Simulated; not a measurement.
Consider RhCl3 (honeycomb trihalide sheet).

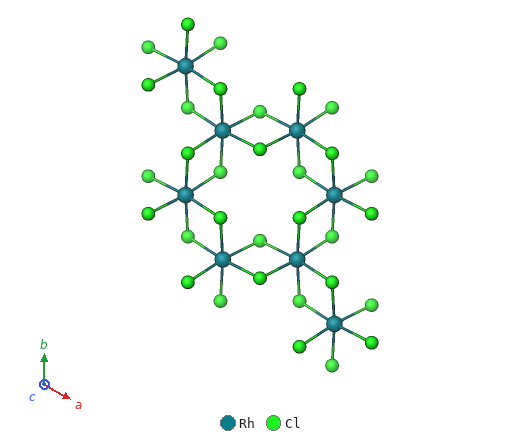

The structure (rhodium blue, chlorine green). 2×2×1 cells are drawn. Some periodic images of atoms are drawn too.

The cell holds 8 atoms: 2 Rh and 6 Cl. Its edges and angles: a = 6.075 Å, b = 6.075 Å, c = 29.523 Å, α = 90.0°, β = 90.0°, γ = 120.0°. Vacuum lies along c.

```
Rh Cl
1.0
    -2.47995    4.95989    2.47995
     4.95989   -2.47995    2.47995
    17.04523   17.04523  -17.04523
Rh Cl
2 6
Direct
  0.33333 0.66667 0.31944
  0.66667 0.33333 0.31944
  0.35422 0.00000 0.36381
  0.00000 0.35422 0.36381
  0.64578 0.64578 0.36381
  0.64578 0.00000 0.27506
  0.00000 0.64578 0.27506
  0.35422 0.35422 0.27506
```

The structure was relaxed with PBE. The structure was generated from a model, not taken from a measurement. The runs that relaxed it are not among those shown. The program's search for lower electronic states was switched off, so nothing shows that the state found is the lowest. PAW set soft_2, made with PBE.

A constrained-RPA run (non-magnetic PBE; Rh t2g, bands v6 to v1, 6×6×1 mesh, medium accuracy) builds 6 functions on bands 1.1 eV wide, with 12.0 electrons in the window. The bare on-site interaction is 10.6 eV and the bare J 0.33 eV.

Estimate U, U′ and J.

On the Rh t2g shell, U = 3.23 eV (30 % of the bare value), U′ = 2.63 eV, J = 0.23 eV.

The parent state is non-magnetic and the interaction static (zero frequency); U depends on the window and the orbitals, so it belongs to this model alone.

The run (SCF and constrained RPA, PBE, RhCl3, 8 atoms, k-mesh 6×6×1, cutoff 420 eV, screening k-mesh 6×6×1) took 17 min on 8 threads of Arm Neoverse V2, shared host.

[Paths, hosts, dates, memory and timing lines, banners, echoed tables and standing remarks are left out of the program output.]

[Logs are printed without paths, hosts, clocks, repeated set-up lines and the standing remarks that a program may print on its own settings, such as how far it seeks lower states.]

[Runs of the session that timed out or met a known fault of the program may be left out.]

[Hosts, paths, dates, database ids (printed as entryN), source tags and the programs' standing remarks are cut or masked in the printed files.]
